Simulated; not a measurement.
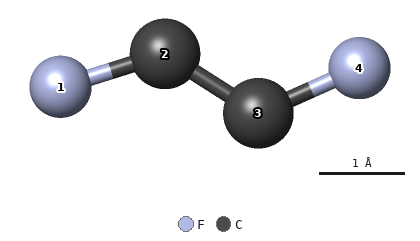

Figure 1. The structure as given in the input (ball-and-stick view, seen on its broad side; atoms are numbered from 1 in the order of the input). Bond lengths as drawn: C–C 1.31 Å and C–F 1.30 to 1.31 Å.

# Geometry relaxation of C2F2

System: C2F2.
Method: B3LYP/def2-SVP, RKS.

Figures and captions count atoms from 1; the log counts them from 0 in places.

Input
```yaml
basis:
  gaussian: {orbitals: def2-SVP}
crystal:
  periodic: [false, false, false]
  atoms:
    - {symbol: F, position_ang: [0.577720, -1.033470, 1.511080]}
    - {symbol: C, position_ang: [0.506940, 0.038840, 0.785720]}
    - {symbol: C, position_ang: [-0.126500, 0.247860, -0.343200]}
    - {symbol: F, position_ang: [-0.109540, 1.397240, -0.972920]}
hamiltonian: {xc: {name: B3LYP}}
relax: {}
```

Launched with:
```bash
dft run input.yaml --threads 1 --pin off --max-ram 3480MiB --events-out events.jsonl --progress --plain --runs-dir runs
```

Log
```
The last accepted step is kept in runs//last_step.txt (removed where the run ends without a failure and the disk answers)
Functional definition: B3LYP
  name "B3LYP"
  parameter a0 = 0.2
  parameter ax = 0.72
  parameter ac = 0.81
  exchange = (1 - a0 - ax)*slater_x + ax*b88_x + a0*exact_x
  correlation = (1 - ac)*vwn_rpa_c + ac*lyp_c
614 factors; integrals over basis functions are off by at most 2.3e-4 eV
mean field evaluation 1: about -7495.6224 eV, gradient 2.2e1 eV
mean field evaluation 2: about -7495.9476 eV, gradient 1.9e1 eV
mean field evaluation 4: about -7496.6279 eV, gradient 2.6e0 eV
mean field evaluation 8: about -7496.6416 eV, gradient 2.7e-2 eV
mean field -7496.64159874 eV, -275.4964973474 hartree, gradient 2.0e-5 eV, S^2 0.000000; 0 other end points of the search recorded, 0 dependent functions left out
the calculation of the forces begins
reference -7496.64172409 eV, -275.4965019541 hartree; 15, 15 occupied and 41, 41 virtual orbitals, 614 factors
relax step   1: F+E_penalty+E_count = -7496.64159874 eV  Δ(F+E_penalty+E_count) = +0.000e0 eV  max|allowed force component| = 3.198e0 eV/Å  Δτ_max = 0.0000 Å  (25 SCF iters, accepted)
these checks for a lower state are left out or cut short: starts, cluster_reference, orbital_swaps, neighbouring_geometries, increment
614 factors; integrals over basis functions are off by at most 2.1e-4 eV
mean field evaluation 16: about -7497.0116 eV, gradient 1.2e-1 eV
mean field -7497.00999077 eV, -275.5100355048 hartree, gradient 1.9e-5 eV, S^2 0.000000; 0 other end points of the search recorded, 0 dependent functions left out
the calculation of the forces begins
reference -7497.01011713 eV, -275.5100401485 hartree; 15, 15 occupied and 41, 41 virtual orbitals, 614 factors
relax step   2: F+E_penalty+E_count = -7497.00999077 eV  Δ(F+E_penalty+E_count) = -3.684e-1 eV  max|allowed force component| = 2.134e0 eV/Å  Δτ_max = 0.0593 Å  (30 SCF iters, accepted)
these checks for a lower state are left out or cut short: starts, cluster_reference, orbital_swaps, neighbouring_geometries, increment
614 factors; integrals over basis functions are off by at most 1.8e-4 eV
mean field -7497.59043385 eV, -275.5313663946 hartree, gradient 4.3e-5 eV, S^2 0.000000; 0 other end points of the search recorded, 0 dependent functions left out
the calculation of the forces begins
reference -7497.59056028 eV, -275.5313710410 hartree; 15, 15 occupied and 41, 41 virtual orbitals, 614 factors
relax step   3: F+E_penalty+E_count = -7497.59043385 eV  Δ(F+E_penalty+E_count) = -5.804e-1 eV  max|allowed force component| = 2.163e0 eV/Å  Δτ_max = 0.1705 Å  (28 SCF iters, accepted)
these checks for a lower state are left out or cut short: starts, cluster_reference, orbital_swaps, neighbouring_geometries, increment
614 factors; integrals over basis functions are off by at most 1.6e-4 eV
mean field evaluation 32: about -7497.6427 eV, gradient 9.5e-6 eV
mean field -7497.64268730 eV, -275.5332866737 hartree, gradient 4.1e-5 eV, S^2 0.000000; 0 other end points of the search recorded, 0 dependent functions left out
the calculation of the forces begins
reference -7497.64281302 eV, -275.5332912935 hartree; 15, 15 occupied and 41, 41 virtual orbitals, 614 factors
relax step   4: F+E_penalty+E_count = -7497.64268730 eV  Δ(F+E_penalty+E_count) = -5.225e-2 eV  max|allowed force component| = 2.933e0 eV/Å  Δτ_max = 0.0692 Å  (30 SCF iters, accepted)
these checks for a lower state are left out or cut short: starts, cluster_reference, orbital_swaps, neighbouring_geometries, increment
614 factors; integrals over basis functions are off by at most 1.7e-4 eV
mean field -7497.76589773 eV, -275.5378145735 hartree, gradient 2.7e-5 eV, S^2 0.000000; 0 other end points of the search recorded, 0 dependent functions left out
the calculation of the forces begins
reference -7497.76602013 eV, -275.5378190715 hartree; 15, 15 occupied and 41, 41 virtual orbitals, 614 factors
relax step   5: F+E_penalty+E_count = -7497.76589773 eV  Δ(F+E_penalty+E_count) = -1.232e-1 eV  max|allowed force component| = 3.495e-1 eV/Å  Δτ_max = 0.1153 Å  (28 SCF iters, accepted)
these checks for a lower state are left out or cut short: starts, cluster_reference, orbital_swaps, neighbouring_geometries, increment
614 factors; integrals over basis functions are off by at most 1.7e-4 eV
mean field -7497.76676651 eV, -275.5378465003 hartree, gradient 2.5e-5 eV, S^2 0.000000; 0 other end points of the search recorded, 0 dependent functions left out
the calculation of the forces begins
reference -7497.76688891 eV, -275.5378509985 hartree; 15, 15 occupied and 41, 41 virtual orbitals, 614 factors
relax step   6: F+E_penalty+E_count = -7497.76676651 eV  Δ(F+E_penalty+E_count) = -8.688e-4 eV  max|allowed force component| = 2.406e-2 eV/Å  Δτ_max = 0.0043 Å  (25 SCF iters, accepted)
these checks for a lower state are left out or cut short: starts, cluster_reference, orbital_swaps, neighbouring_geometries, increment
614 factors; integrals over basis functions are off by at most 1.7e-4 eV
mean field -7497.76677718 eV, -275.5378468926 hartree, gradient 4.1e-5 eV, S^2 0.000000; 0 other end points of the search recorded, 0 dependent functions left out
the calculation of the forces begins
reference -7497.76689959 eV, -275.5378513910 hartree; 15, 15 occupied and 41, 41 virtual orbitals, 614 factors
relax step   7: F+E_penalty+E_count = -7497.76677718 eV  Δ(F+E_penalty+E_count) = -1.068e-5 eV  max|allowed force component| = 1.063e-3 eV/Å  Δτ_max = 0.0004 Å  (18 SCF iters, accepted)
```

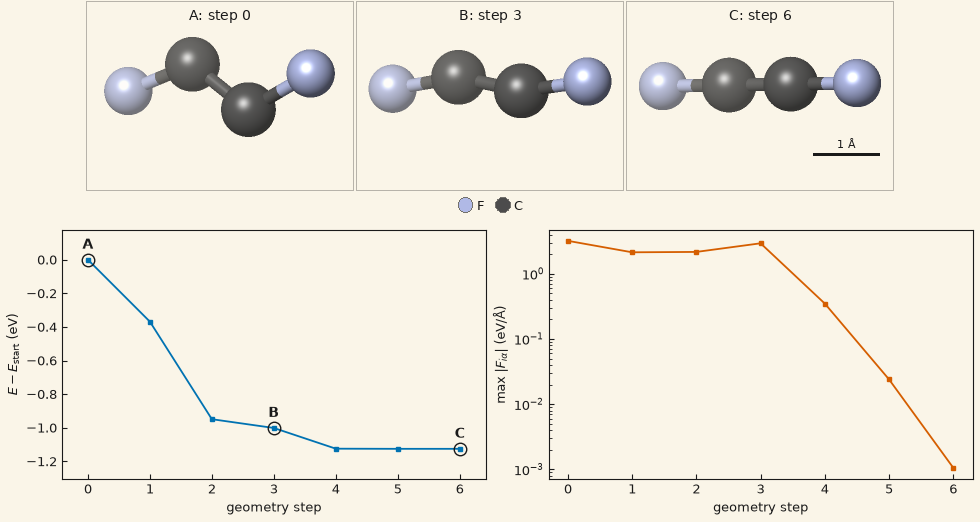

Figure 2. Frames of the relaxation (ball-and-stick view, seen at a tilt) above the curves, on which the letters mark them (the first geometry is step 0 here and step 1 in the log).

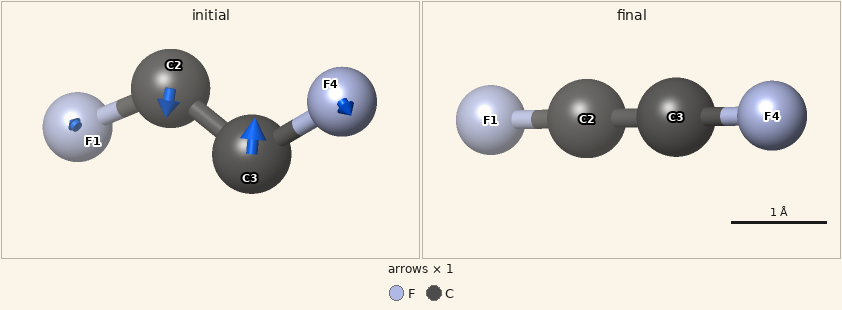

Figure 3. Before (left) and after (right) the relaxation, at one scale (ball-and-stick view, seen at a tilt). The blue arrows give the displacements, at true length. The largest move after the best rigid fit is that of C3, 0.39 Å. Largest moves by element: C 0.39 Å, F 0.19 Å. Distances before and after: C2–C3 1.311 → 1.197 Å, C3–F4 1.311 → 1.285 Å, F1–C2 1.297 → 1.285 Å. Among the angles that change: C2–C3–F4 123.2° → 180.0°, F1–C2–C3 129.8° → 180.0°. After 6 geometry steps the energy has fallen by 1.125 eV. Largest force component: 3.2 eV/Å at the start, 0.0011 eV/Å at the end. (Atoms are counted from 1 in the order of the input.)

```
614 factors; integrals over basis functions are off by at most 1.7e-4 eV
mean field -7497.76677718 eV, -275.5378468926 hartree, gradient 4.1e-5 eV, S^2 0.000000; 1 other end points of the search recorded, 0 dependent functions left out
the calculation of the forces begins
reference -7497.76689959 eV, -275.5378513910 hartree; 15, 15 occupied and 41, 41 virtual orbitals, 614 factors
Total energy: -7497.76689959 eV, -275.5378513910 hartree
Atom 0 at     0.643222    -1.047052     1.623269 Å, force    -0.000250     0.001063    -0.001006 eV/Å
Atom 1 at     0.349201    -0.221682     0.683138 Å, force    -0.000185    -0.000328    -0.000107 eV/Å
Atom 2 at     0.075124     0.546938    -0.192786 Å, force     0.000149     0.000157     0.000148 eV/Å
Atom 3 at    -0.218927     1.372267    -1.132941 Å, force     0.000286    -0.000892     0.000966 eV/Å
Dipole moment:    -0.000000     0.000003    -0.000002 e Å
```

Trajectory as extended XYZ (Å, eV, eV/Å), 7 frames, from step=1 to step=7
```
4
Properties=species:S:1:pos:R:3:forces:R:3 step=1 energy=-7496.64160
F     0.5777   -1.0335    1.5111    0.6392   0.6663   0.6381
C     0.5069    0.0388    0.7857   -1.8257  -3.1047  -1.1359
C    -0.1265    0.2479   -0.3432    2.1199   3.1979   1.5513
F    -0.1095    1.3972   -0.9729   -0.9334  -0.7595  -1.0535
4
Properties=species:S:1:pos:R:3:forces:R:3 step=2 energy=-7497.00999
F     0.5873   -1.0551    1.5387    0.4014   0.6057   0.2938
C     0.4967   -0.0016    0.7926   -1.8639  -1.7280  -1.9833
C    -0.0991    0.2984   -0.3285    1.9958   2.1344   1.9612
F    -0.1363    1.4088   -1.0221   -0.5333  -1.0120  -0.2716
4
Properties=species:S:1:pos:R:3:forces:R:3 step=3 energy=-7497.59043
F     0.6039   -1.0724    1.5752    0.2291   0.3157   0.1846
C     0.4417   -0.0920    0.7564   -0.2500  -1.3400   0.3673
C    -0.0066    0.4176   -0.2492    0.0053   2.1630  -1.2273
F    -0.1904    1.3972   -1.1017    0.0157  -1.1388   0.6755
4
Properties=species:S:1:pos:R:3:forces:R:3 step=4 energy=-7497.64269
F     0.6219   -1.0800    1.6081    0.0394   0.0934   0.0093
C     0.4164   -0.1473    0.7477   -1.2498   1.6473  -2.9328
C     0.0168    0.4828   -0.2490    1.2074  -1.6787   2.8835
F    -0.2065    1.3950   -1.1261    0.0029  -0.0620   0.0400
4
Properties=species:S:1:pos:R:3:forces:R:3 step=5 energy=-7497.76590
F     0.6422   -1.0477    1.6220   -0.0097   0.0414  -0.0391
C     0.3511   -0.2176    0.6837    0.1009  -0.3128   0.3395
C     0.0737    0.5433   -0.1930   -0.1053   0.3180  -0.3495
F    -0.2183    1.3725   -1.1321    0.0141  -0.0465   0.0490
4
Properties=species:S:1:pos:R:3:forces:R:3 step=6 energy=-7497.76677
F     0.6431   -1.0468    1.6230    0.0057  -0.0156   0.0180
C     0.3493   -0.2215    0.6833   -0.0080   0.0199  -0.0241
C     0.0749    0.5467   -0.1930    0.0078  -0.0188   0.0233
F    -0.2188    1.3721   -1.1326   -0.0056   0.0145  -0.0172
4
Properties=species:S:1:pos:R:3:forces:R:3 step=7 energy=-7497.76678
F     0.6432   -1.0471    1.6233   -0.0003   0.0011  -0.0010
C     0.3492   -0.2217    0.6831   -0.0002  -0.0003  -0.0001
C     0.0751    0.5469   -0.1928    0.0001   0.0002   0.0001
F    -0.2189    1.3723   -1.1329    0.0003  -0.0009   0.0010
```

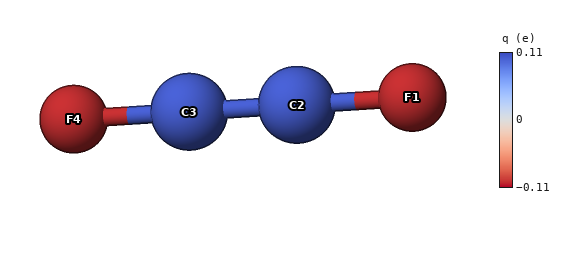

Figure 4. Mulliken charges, as the colour of each atom (ball-and-stick view, seen at a tilt; atoms are numbered from 1 in the order of the input). By element: F −0.10 and C +0.10 e.

Summary

| quantity | value |
| --- | --- |
| outcome | converged |
| total energy | −275.537851 hartree |
| basis functions | 56 |
| largest force | 0.001 eV/Å |
| SCF solution under orbital rotations | stable |
| dipole moment | 0.00 D |
| hardware | 1 thread of Intel Xeon (Granite Rapids), 64 GiB of memory available, shared host |
| wall time | 5.1 s |
| peak memory | 0.11 GiB |
